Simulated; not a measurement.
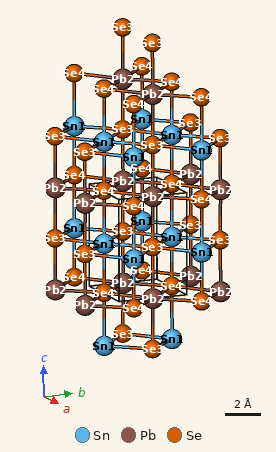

This is the input geometry for a relaxation of a crystal of SnPbSe$_{2}$ (a generated structure, set up in Pm). A ball-and-stick model of the cell of the calculation, repeated 1 × 1 × 2 with one cell outlined, seen slightly off an axis.

The calculation used an electronic-structure code, DFT PBE, scalar-relativistic, plane waves, PAW.

The input:
```yaml
crystal:
  lattice:
    - [4.2272015386, 0.0, 0.0157006666]
    - [0.0, 4.2294158928, 0.0]
    - [-0.033077349, 0.0, 5.9902756129]
  atoms:
    - { symbol: Sn, position: [0.5071872682, 0.0, 0.4918950913] }
    - { symbol: Pb, position: [0.0022478005, 0.5, 0.9964222929] }
    - { symbol: Se, position: [0.9906471933, 0.5, 0.5003109853] }
    - { symbol: Se, position: [0.4999177378, 0.0, 0.0113716305] }
basis:
  ecutwfc: 420
kpoints:
  mp_grid: { grid: [8, 8, 6] }
hamiltonian:
  xc: pbe
scf:
  occupations: { method: gaussian, width: 0.01 }
output:
  forces: true
  stress: true
  eigenvalues: true
relax:
  adjacent_minimum: "off"
  f_tol: 0.01
  max_steps: 30
  cell: { stress_tol: 0.1, fix: [volume] }
```

Command:
```bash
dft run input.yaml --threads 1 --pin off --max-ram 3072MiB --backend cpu --events-out ev --progress --plain --runs-dir out
```

### Where does the relaxation end?

The largest move relative to the cell is that of Sn1, 0.039 Å along [−3 0 2]. By element the largest moves are Sn 0.039 Å, Se 0.034 Å, Pb 0.011 Å. The drawn cell changes at constant volume: a 4.227 → 4.231 Å (+0.1 %), b 4.229 → 4.230 Å (0.0 %), c 5.990 → 5.984 Å (−0.1 %). Near-neighbour distances that change, for instance: Sn1–Se4 3.112 → 3.047 Å, Sn1–Se4 (another image) 2.879 → 2.937 Å, Sn1–Se3 2.941 → 2.985 Å, Sn1–Se3 (another image) 3.040 → 2.998 Å. The space group stays Pm (No. 6). The energy falls by 0.4 meV per atom in 4 accepted moves (5 points after the start). Largest force component: 0.041 eV/Å at the start, 0.0029 eV/Å at the end. The pressure goes from 4.60 to 4.47 GPa. At 1 point the geometry stayed and the basis and grid were re-selected for the new cell (energy shift of less than 0.05 meV per atom at most each time). The run took 2 min on 1 thread of Intel(R) Xeon(R) 6975P-C (Granite Rapids), with other jobs on the host, peak memory 0.67 GiB.

The structure at the end:

```
Sn Pb Se
1.0
     4.23082    0.00000    0.01841
     0.00000    4.22996    0.00000
    -0.02924    0.00000    5.98438
Sn Pb Se
1 1 2
Cartesian
  2.1040 0.0000 2.9808
  -0.0255 2.1150 5.9724
  4.2097 2.1150 3.0089
  2.1150 0.0000 0.0435
```
